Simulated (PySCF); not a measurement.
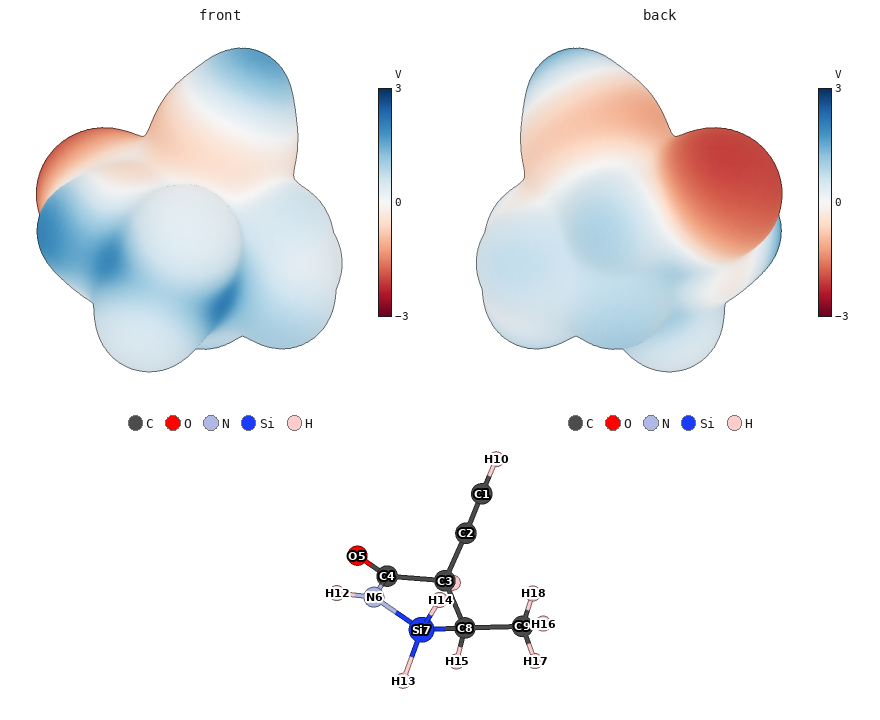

C6H9NOSi. The molecular electrostatic potential painted on the density surface at 0.002 e/bohr³, seen from the front and from behind; the colour scale runs from red (negative) to blue (positive). The bare structure is drawn below in the same view.

Geometry: GFN2-xTB.

Level of theory: PBE0/pcSseg-1, SCF density, gas phase, non-relativistic (PySCF).

```xyz
18

C     2.1159    0.0414    1.6970
C     1.5498   -0.0569    0.6467
C     0.8538   -0.1186   -0.6243
C     0.7708    1.3341   -1.0920
O     1.6259    1.9148   -1.7115
N    -0.3960    1.9023   -0.6742
Si   -1.5608    0.8528    0.0778
C    -0.5728   -0.6779   -0.4799
C    -0.6407   -1.9149    0.4055
H     2.6264    0.1046    2.6111
H     1.4600   -0.6968   -1.3293
H    -0.4945    2.8850   -0.8780
H    -2.8552    1.0125   -0.5794
H    -1.6084    1.0680    1.5227
H    -0.9078   -0.9634   -1.4838
H    -0.0026   -2.7063    0.0138
H    -1.6613   -2.2895    0.4505
H    -0.3113   -1.6849    1.4157
```

Describe the electrostatic potential map.

The most negative region (about −2.0 V) lies over O5, the most positive (about +1.9 V) over Si7 and H12. O5 is a likely acceptor of a hydrogen bond.

How polar is the molecule by this calculation?

Its dipole moment is 3.82 D.

Time and hardware: the PBE0/pcSseg-1 NMR shielding run behind this (18 atoms in its input) needed 53 s of wall time on one thread of Arm Neoverse V1, with a peak memory of 0.91 GiB. The host was shared, so the time is rough.
